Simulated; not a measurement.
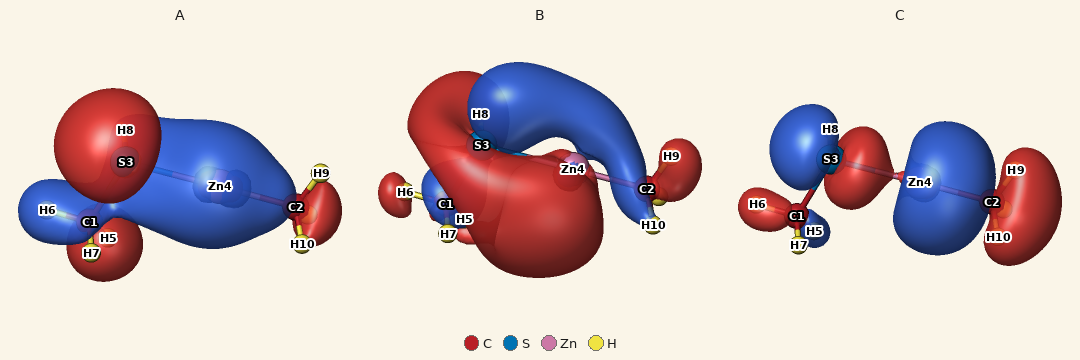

Figure. C2H7SZn (SMILES C[SH+][Zn][CH3]) (charge +1). Three frontier orbitals at ±0.06 Å⁻³ᐟ² (red and blue are the two phases), in no order.

Geometry: PBE0-D3(BJ)/def2-SVP.

Method: isolated molecule in a Gaussian basis; Kohn-Sham density functional theory, functional PBE0.

```xyz
11

C     1.0299   -2.0898   -0.7767
C    -1.6065    2.1563    0.1292
S     1.5299   -0.7698    0.3773
Zn   -0.2024    0.8472    0.2518
H    -0.0183   -2.3819   -0.6430
H     1.6998   -2.9423   -0.6053
H     1.2000   -1.6966   -1.7877
H     1.1682   -1.3456    1.5514
H    -1.3552    3.0148    0.7692
H    -1.7024    2.4913   -0.9139
H    -2.5553    1.7124    0.4633
```

Which picture is the HOMO−1, the HOMO and the LUMO?

A is the HOMO−1 (−14.21 eV). It lies mainly on S3 (about 55 %), Zn4 (about 20 %) and C1 (about 10 %). C is the HOMO (−12.68 eV). It lies mainly on C2 (about 40 %), Zn4 (about 30 %) and S3 (about 15 %). B is the LUMO (−5.81 eV). By Hirshfeld shares it lies mainly on Zn4 (about 40 %), S3 (about 30 %), C1 (about 10 %) and H8 (about 5 %).

What is the HOMO–LUMO gap?

6.87 eV between the orbital energies.

Time and hardware: the run behind this (11 atoms in its input) took 9 s of wall time on 2 threads of Intel Xeon at 2.7 GHz. The command was `dft run input.yaml --threads 2 --pin off --max-ram 4350MiB --events-out events.jsonl --progress --plain --runs-dir runs`. The host was shared, and the program was a development build.
